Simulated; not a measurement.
# How bonds meet in 57SiO₂–27Al₂O₃–16BaO (mol %) glass

A 57SiO₂–27Al₂O₃–16BaO (mol %) glass at 3.22 g/cm³. The cell comes from a melt at 4000 K, run with the pair potential of Pedone and co-workers (2006) and cooled to 300 K at 25 K/ps. After that the atoms were relaxed with PBE in the fixed cell. The density is an input, not a result. At this density PBE finds a pressure of 1.6 GPa: the cell would rather grow.

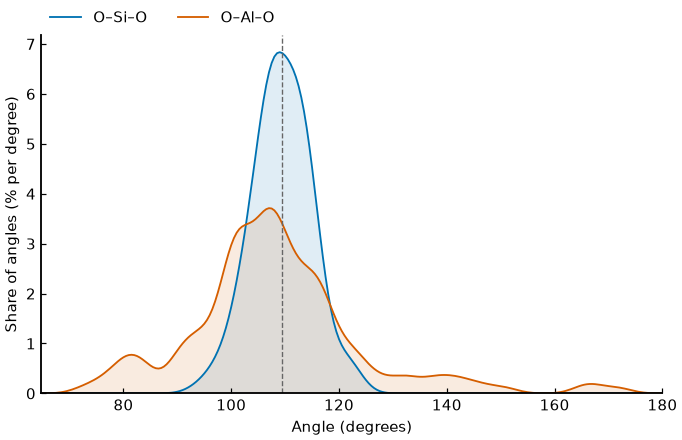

The O–Si–O angles average 109.4° with a standard deviation of 5.3°; every Si atom has four neighbours, and a regular tetrahedron has 109.5° (dashed). The O–Al–O angles average 108.3° with a standard deviation of 16.1°; 19 of the 24 Al atoms have four neighbours and 5 five, counted to 2.4 Å. The curves are smoothed by 2.5°.

Values given without a source come from calculations.

Measured cost: 2.6 min on 8 threads of Intel Xeon Platinum 8581C at 2.30GHz (Emerald Rapids), shared host (relaxation of atoms, PBE, Ba7Al24Si25O93, 149 atoms, k-mesh 1×1×1, cutoff 420 eV).
